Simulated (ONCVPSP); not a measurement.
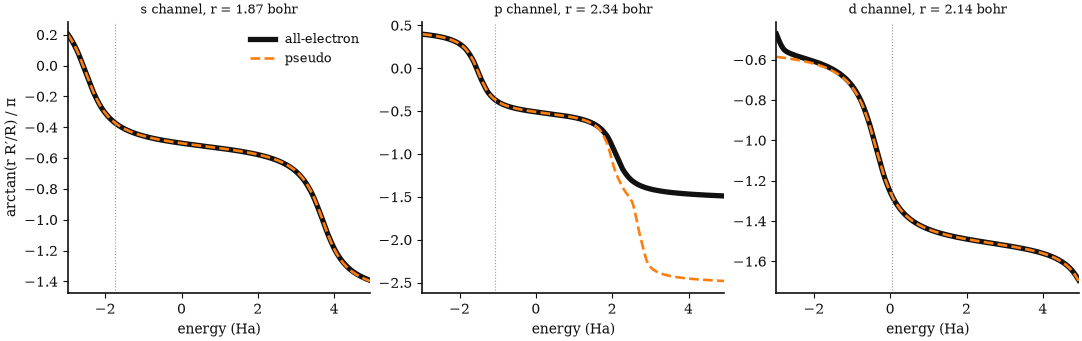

Fig. 1: Unwrapped phase arctan(r R′/R) in units of π against energy, all-electron (solid) and pseudo (dashed); the pseudo phase is matched to the all-electron one at the reference energy. Here R(r) is the radial function. The dotted line marks the reference energy of the channel. Not drawn: f: not judged.

- Poles, where the radial function vanishes at the test radius: s: all-electron at -0.1 Ha, pseudo at -0.1 Ha; p: all-electron at -0.1 Ha, pseudo at -0.1 and 2.4 Ha; d: all-electron at -2.9 and 2.3 Ha, pseudo at 2.3 Ha.
- Ghost states: Going away from the reference energies, the phases part by more than π/2 in: p at about 2.7 Ha (above its reference energy, pseudo phase lower, at the flagged ghost). Such a step is either a state that only one of the two atoms has or an ordinary level shifted in energy. The separate test gives: no bound ghost flagged; GHOST(+) flagged for s at 0.51 eV, p at 70.7 eV, d at 241.9 eV (flags above 300 eV left out).

## Pseudopotential generation, with input and output: Ra

- system: radium (Ra, Z = 88), core [Xe] 4f14 5d10, reference valence 6s2 6p6 (an ion of charge +2), valence charge 10.
- method: ONCV potential, LDA (Perdew-Wang 92), scalar-relativistic, made with ONCVPSP 4.0.1

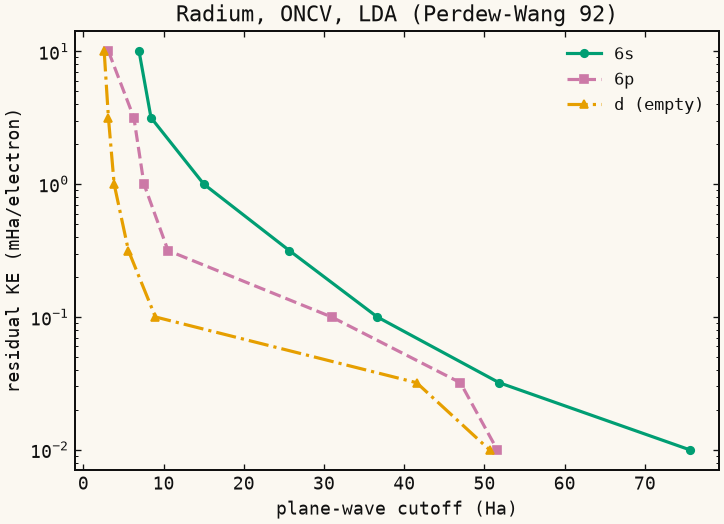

Fig. 2: Residual kinetic energy of the pseudo-waves (the first of each channel, and further valence shells) beyond the plane-wave cutoff, as the generator prints it.

- Cutoffs for 1 mHa per electron: 6s: 15 Ha; 6p: 7.6 Ha; d (empty): 3.8 Ha.
- Cutoffs for the occupied states: 15 Ha for 1 mHa and 37 Ha for 0.1 mHa per electron. The first is set by 6s.
- Hardest wave at 1 mHa per electron: 6s, with rc = 1.85 bohr and qcut = 4.1 1/bohr. The optimisation minimises, but can't always remove, the kinetic energy above qcut²/2 = 8.4 Ha, and a larger rc would as a rule soften the wave at some cost in transferability.

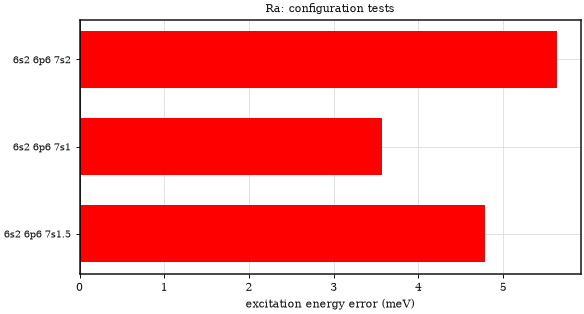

Fig. 3: Errors, all-electron minus pseudo, of the energies of valence configurations relative to the unpolarised reference 6s2 6p6. Not all tests gave a result: 1 of 4 tests not solved.

- Worst configuration: 6s2 6p6 7s2 (neutral): the error is +5.6 meV on an all-electron energy of -15.99 eV relative to the reference, or 0.035 %.
- Errors in meV: 6s2 6p6 7s2: +5.6; 6s2 6p6 7s1: +3.6; 6s2 6p6 7s1.5: +4.8.
- Configurations within 10 meV and within 50 meV: 3 and 3 of 3.

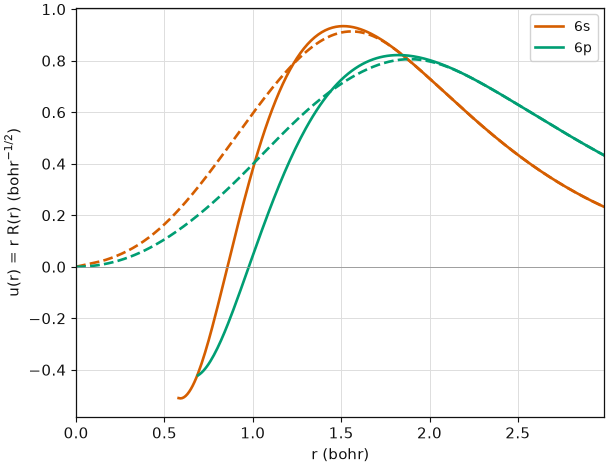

Fig. 4: All-electron valence functions (solid) with their pseudo partners (dashed). The innermost oscillations of some all-electron curves aren't drawn. Reference configuration 6s2 6p6.

- Matching radii: 6s at 1.85 bohr; 6p at 2.30 bohr. The curves merge smoothly, so the plot gives these only roughly.
- Nodes of the pseudo-waves: 6s has no node; 6p has no node.

These pictures come from the run below.

**Input**
```
# ATOM AND REFERENCE CONFIGURATION
# atsym  z   nc   nv     iexc    psfile
  Ra 88.00   13    2  -001012      upf
#
#   n    l    f
    1    0    2.00
    2    0    2.00
    2    1    6.00
    3    0    2.00
    3    1    6.00
    3    2   10.00
    4    0    2.00
    4    1    6.00
    4    2   10.00
    4    3   14.00
    5    0    2.00
    5    1    6.00
    5    2   10.00
    6    0    2.00
    6    1    6.00
#
# PSEUDOPOTENTIAL AND OPTIMIZATION
# lmax
    2
#
#   l,   rc,      ep,       ncon, nbas, qcut
    0    1.85    0.00    3    6    4.10
    1    2.30    0.00    4    9    4.10
    2    2.10    0.47    4    8    4.30
#
# LOCAL POTENTIAL
# lloc, lpopt,  rc(5),   dvloc0
    4    3    1.45    0.00
#
# VANDERBILT-KLEINMAN-BYLANDER PROJECTORs
# l, nproj, debl
    0    2    0.60
    1    2    1.30
    2    3    3.60
#
# MODEL CORE CHARGE
# icmod, fcfact, rcfact
    0    0.00    0.00
#
# LOG DERIVATIVE ANALYSIS
# epsh1, epsh2, depsh
   -3.00    5.00    0.02
#
# OUTPUT GRID
# rlmax, drl
    6.00    0.01
#
# TEST CONFIGURATIONS
# ncnf
    4
# nvcnf
#   n    l    f
    3
    6    0    2.00
    6    1    6.00
    7    0    2.00
#
    3
    6    0    2.00
    6    1    6.00
    7    0    1.00
#
    3
    6    0    2.00
    6    1    6.00
    7    0    1.50
#
    4
    6    0    2.00
    6    1    6.00
    6    2    1.00
    7    0    1.00
#
```

Command:
```bash
oncvpsp.x < Ra.dat > Ra.out
```

**Output (extracts)**
```
ONCVPSP  (Optimized Norm-Conservinng Vanderbilt PSeudopotential)
scalar-relativistic version 4.0.1

#   n    l    f        energy (Ha)
    1    0    2.00    -3.8284635E+03
    2    0    2.00    -7.0400558E+02
    2    1    6.00    -5.9320814E+02
    3    0    2.00    -1.7496505E+02
    3    1    6.00    -1.4385820E+02
    3    2   10.00    -1.1504088E+02
    4    0    2.00    -4.3241845E+01
    4    1    6.00    -3.3066629E+01
    4    2   10.00    -2.2219409E+01
    4    3   14.00    -1.0486784E+01
    5    0    2.00    -9.3745040E+00
    5    1    6.00    -6.3257237E+00
    5    2   10.00    -3.0045469E+00
    6    0    2.00    -1.7479894E+00
    6    1    6.00    -1.0607782E+00

Reference configufation results
  iterations    23
  all-electron total energy (Ha)   -2.49609413D+04

Begin loop to  construct optimized pseudo wave functions
and semi-local pseudopoentials for all angular momenta

WARNING wellstate: negative energy specified for n= 7 l=  0
WARNING scattering state with energy  0.25000000
WARNING will be used for the first projector

   Wellstate for l =  0  n =  8
     eigenvalue =   0.2500
     asymptotic potential =   0.7500
     half-point radius =  5.2460

Calculating optimized projector #   1

 for l=   0

    Fraction of norm inside rc  0.667186
    Optimizing pswf for qcut=   4.10 a_B^-1,  ecut=   8.39 Ha
    Residual kinetic energy error=  2.78D-03 Ha

    Energy error per electron        Cutoff
         Ha          eV             Ha
         0.01000     0.27211        6.94
         0.00100     0.02721       15.01
         0.00010     0.00272       36.64
         0.00001     0.00027       75.59

Calculating optimized projector #   2

 for l=   0

    Fraction of norm inside rc  0.052227
    Optimizing pswf for qcut=   4.10 a_B^-1,  ecut=   8.39 Ha
    Residual kinetic energy error=  1.93D-03 Ha

    Energy error per electron        Cutoff
         Ha          eV             Ha
         0.01000     0.27211        6.52
         0.00100     0.02721        9.50
         0.00010     0.00272       24.54
         0.00001     0.00027       33.30

   Wellstate for l =  1  n =  8
     eigenvalue =   0.2392
     asymptotic potential =   0.7392
     half-point radius =  6.6048

Calculating optimized projector #   1

 for l=   1

    Fraction of norm inside rc  0.679546
    Optimizing pswf for qcut=   4.10 a_B^-1,  ecut=   8.40 Ha
    Residual kinetic energy error=  4.99D-04 Ha

    Energy error per electron        Cutoff
         Ha          eV             Ha
         0.01000     0.27211        3.12
         0.00100     0.02721        7.55
         0.00010     0.00272       30.94
         0.00001     0.00027       51.59

Calculating optimized projector #   2

 for l=   1

    Fraction of norm inside rc  0.068448
    Optimizing pswf for qcut=   4.10 a_B^-1,  ecut=   8.40 Ha
    Residual kinetic energy error=  4.59D-04 Ha

    Energy error per electron        Cutoff
         Ha          eV             Ha
         0.01000     0.27211        2.93
         0.00100     0.02721        7.47
         0.00010     0.00272       13.71
         0.00001     0.00027       35.20

WARNING wellstate: moderately localized bound state found for n= 6 l=  2
WARNING scattering state with energy  0.05000000
WARNING will be used for the first projector

   Wellstate for l =  2  n =  7
     eigenvalue =   0.0500
     asymptotic potential =   0.5500
     half-point radius =  6.4126

   Wellstate for l =  2  n =  9
     eigenvalue =   3.6500
     asymptotic potential =   4.1500
     half-point radius =  4.0081

   Wellstate for l =  2  n = 10
     eigenvalue =   7.2500
     asymptotic potential =   7.7500
     half-point radius =  3.6325

Calculating optimized projector #   1

 for l=   2

    Fraction of norm inside rc  0.102894
    Optimizing pswf for qcut=   4.31 a_B^-1,  ecut=   9.27 Ha
    Residual kinetic energy error=  8.98D-05 Ha

    Energy error per electron        Cutoff
         Ha          eV             Ha
         0.01000     0.27211        2.59
         0.00100     0.02721        3.84
         0.00010     0.00272        8.98
         0.00001     0.00027       50.63

Calculating optimized projector #   2

 for l=   2

    Fraction of norm inside rc  0.074166
    Optimizing pswf for qcut=   4.31 a_B^-1,  ecut=   9.27 Ha
    Residual kinetic energy error=  1.09D-02 Ha

    Energy error per electron        Cutoff
         Ha          eV             Ha
         0.01000     0.27211        9.60
         0.00100     0.02721       60.78
         0.00010     0.00272       71.24
         0.00001     0.00027       93.94

Calculating optimized projector #   3

 for l=   2

    Fraction of norm inside rc  0.077878
    Optimizing pswf for qcut=   4.31 a_B^-1,  ecut=   9.27 Ha
    Residual kinetic energy error=  1.29D-01 Ha

    Energy error per electron        Cutoff
         Ha          eV             Ha
         0.01000     0.27211       52.18
         0.00100     0.02721       85.08
         0.00010     0.00272       96.64
         0.00001     0.00027      132.65

Construct Vanderbilt / Kleinmman-Bylander projectors

B matrix Hermiticity error, ll=   0
   1   2   -1.8929E-04

  Orthonormal projector coefficients  9.1569E+00  1.5560E+00

B matrix Hermiticity error, ll=   1
   1   2   -9.3265E-05

  Orthonormal projector coefficients  6.2490E+00  9.7355E-01

B matrix Hermiticity error, ll=   2
   1   2   -1.5746E-04
   1   3    2.0764E-04
   2   3    2.1307E-04

  Orthonormal projector coefficients  5.6876E+01  5.9967E+00  1.2580E+00

Pseudoatom total energy  -23.603868

Diagnostic tests using Vanderbilt-Kleinman-Bylander pseudopotentials
  1 or more projectors used as specified by nproj input data

   l    rcore       rmatch      e in        delta e   norm test  slope test

   0   1.8509830   1.9071828  -1.7479894   0.0000604   1.0000967   1.0001983
   0   1.8509830   1.9071828   0.2500000   0.0000035   0.9999683   0.9999683

   1   2.3095518   2.3796748  -1.0607782  -0.0000028   1.0000668   1.0000772
   1   2.3095518   2.3796748   0.2392218   0.0000025   1.0002735   1.0002735

   2   2.1113391   2.1754440   0.0500000   0.0000124   1.0001528   1.0001528
   2   2.1113391   2.1754440   3.6500000   0.0000485   1.0004098   1.0004098
   2   2.1113391   2.1754440   7.2500000   0.0002077   1.0005108   1.0005108

 Testing for bound ghosts
   n   l    E NL Schr. Eq   E Basis Diag.   E Cutoff

   1   0       -1.747929       -1.747907     36.92

   2   1       -1.060781       -1.060747     74.07

   3   2       -0.434415       -0.423596     99.15

 Testing for highly-localized positive-energy ghosts
       l    <radius>/rc     E Basis Diag.   E Cutoff

       0        0.227504        0.018640     36.92  WARNING - GHOST(+)

       1        0.982043        2.597403     74.07  WARNING - GHOST(+)

       2        0.600405        8.889193     99.15  WARNING - GHOST(+)

       2        0.744173       38.399035     99.15  WARNING - GHOST(+)

       2        0.478466       62.507427     99.15  WARNING - GHOST(+)

       2        0.760632      106.668204     99.15  WARNING - GHOST(+)

Test configuration 0

   n   l     f        eae           eps        diff
   1   0  2.0000-3828.46348848
   2   0  2.0000 -704.00557864
   2   1  6.0000 -593.20813581
   3   0  2.0000 -174.96505442
   3   1  6.0000 -143.85819829
   3   2 10.0000 -115.04088000
   4   0  2.0000  -43.24184525
   4   1  6.0000  -33.06662918
   4   2 10.0000  -22.21940855
   4   3 14.0000  -10.48678390
   5   0  2.0000   -9.37450397
   5   1  6.0000   -6.32572367
   5   2 10.0000   -3.00454687
   6   0  2.0000   -1.74798943   -1.74792900    6.04D-05
   6   1  6.0000   -1.06077820   -1.06078097   -2.77D-06

    Total energies and differences
      AE_ref= -2.49609413D+04  AE_tst= -2.49609413D+04  dif=  0.00D+00
      PS_ref= -2.36038676D+01  PS_tst= -2.36038676D+01  dif=  3.55D-15
      PSP excitation error= -3.55D-15

Test configuration 1

   n   l     f        eae           eps        diff
   1   0  2.0000-3828.00082712
   2   0  2.0000 -703.54333919
   2   1  6.0000 -592.74593243
   3   0  2.0000 -174.50292507
   3   1  6.0000 -143.39608273
   3   2 10.0000 -114.57875471
   4   0  2.0000  -42.77998125
   4   1  6.0000  -32.60481910
   4   2 10.0000  -21.75764357
   4   3 14.0000  -10.02504235
   5   0  2.0000   -8.91376684
   5   1  6.0000   -5.86538710
   5   2 10.0000   -2.54507892
   6   0  2.0000   -1.29317614   -1.29305684    1.19D-04
   6   1  6.0000   -0.61382300   -0.61374040    8.26D-05
   7   0  2.0000   -0.12571718   -0.12574482   -2.76D-05

    Total energies and differences
      AE_ref= -2.49609413D+04  AE_tst= -2.49615290D+04  dif= -5.88D-01
      PS_ref= -2.36038676D+01  PS_tst= -2.41918077D+01  dif= -5.88D-01
      PSP excitation error=  2.07D-04

Test configuration 2

   n   l     f        eae           eps        diff
   1   0  2.0000-3828.21458637
   2   0  2.0000 -703.75695675
   2   1  6.0000 -592.95953703
   3   0  2.0000 -174.71650862
   3   1  6.0000 -143.60966154
   3   2 10.0000 -114.79233660
   4   0  2.0000  -42.99347686
   4   1  6.0000  -32.81829652
   4   2 10.0000  -21.97110571
   4   3 14.0000  -10.23849662
   5   0  2.0000   -9.12688061
   5   1  6.0000   -6.07836360
   5   2 10.0000   -2.75775497
   6   0  2.0000   -1.50427127   -1.50418982    8.14D-05
   6   1  6.0000   -0.82222131   -0.82218647    3.48D-05
   7   0  1.0000   -0.29234678   -0.29240372   -5.69D-05

    Total energies and differences
      AE_ref= -2.49609413D+04  AE_tst= -2.49613217D+04  dif= -3.80D-01
      PS_ref= -2.36038676D+01  PS_tst= -2.39844021D+01  dif= -3.81D-01
      PSP excitation error=  1.31D-04

Test configuration 3

   n   l     f        eae           eps        diff
   1   0  2.0000-3828.10269756
   2   0  2.0000 -703.64515622
   2   1  6.0000 -592.84774397
   3   0  2.0000 -174.60473069
   3   1  6.0000 -143.49788647
   3   2 10.0000 -114.68055960
   4   0  2.0000  -42.88175375
   4   1  6.0000  -32.70658459
   4   2 10.0000  -21.85940317
   4   3 14.0000  -10.12679897
   5   0  2.0000   -9.01539209
   5   1  6.0000   -5.96695896
   5   2 10.0000   -2.64653369
   6   0  2.0000   -1.39402025   -1.39392059    9.97D-05
   6   1  6.0000   -0.71358243   -0.71352349    5.89D-05
   7   0  1.5000   -0.20652691   -0.20657018   -4.33D-05

    Total energies and differences
      AE_ref= -2.49609413D+04  AE_tst= -2.49614462D+04  dif= -5.05D-01
      PS_ref= -2.36038676D+01  PS_tst= -2.41089775D+01  dif= -5.05D-01
      PSP excitation error=  1.76D-04

Test configuration 4

psatom: WARNING lschvkbb convergence error n,l,iter=   3   2  52
ea(ii),et,emin,emax -5.574121E-02 -5.016709E-02 -5.016709E-02 -5.016709E-02
run_config: WARNING for fully non-local PS atom, stg. 2
 WARNING no output for configuration 5
```

**Key numbers**

- outcome: generated, with a spurious state above the valence levels
- cutoffs needed: 15 Ha and 37 Ha (the cutoffs at which the residual kinetic energy of the hardest occupied pseudo-wave falls to 1 and 0.1 mHa per electron)
- ghost test: no bound ghost flagged; GHOST(+) flagged for s at 0.51 eV, p at 70.7 eV, d at 241.9 eV (flags above 300 eV left out)
- configuration tests: 1 of 4 tests not solved
- largest excitation error among the tests solved: +5.6 meV (all-electron minus pseudo) for 6s2 6p6 7s2
- clearest signs, in the scattering phases, of states that the all-electron atom lacks: p near 2.6 Ha
- range over which the phases arctan(r R′/R) at the test radius agree within 0.05 rad (a looser test near the poles than one of phase shifts): s: over the whole range computed; p: up to about 1.6 Ha; d: from about -2.3 Ha upwards; f: not judged, local potential alone
- hardware: 1 CPU thread, shared host
- wall time: 3.6 s

**Remarks**

The scattering phases show a p state near 2.6 Ha, 3.7 Ha above the channel's reference energy, that the all-electron atom lacks; it spoils states at that energy. Warnings of the program, in the generation or the tests: wellstate: moderately localized bound state found for n= 6 l= 2; wellstate: negative energy specified for n= 7 l= 0.
